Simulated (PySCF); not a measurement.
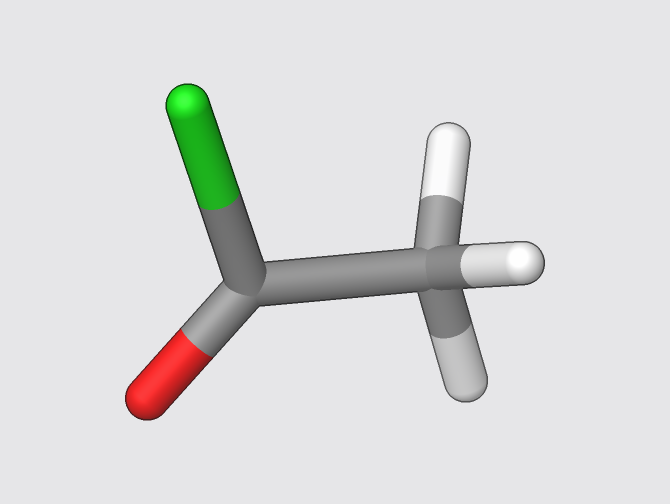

Rendered structure (stick style). Colours: carbon grey, oxygen red, chlorine green, hydrogen white.

The computed structure is the end point of a PBE0-D3(BJ)/def2-SVP optimisation. No frequency run is at hand to confirm it as a minimum.

Count the atoms of each element.

C2H3ClO, 7 atoms: 2 carbon, 3 hydrogen, 1 chlorine and 1 oxygen.

Does it have rings?

It has no ring.

Run time: the PBE0-D3(BJ)/def2-SVP geometry optimisation behind this (7 atoms in its input) took 11 s (wall time) on one thread of Intel Xeon Platinum 8259CL, with a peak memory of 0.33 GiB. The host was shared with other jobs.
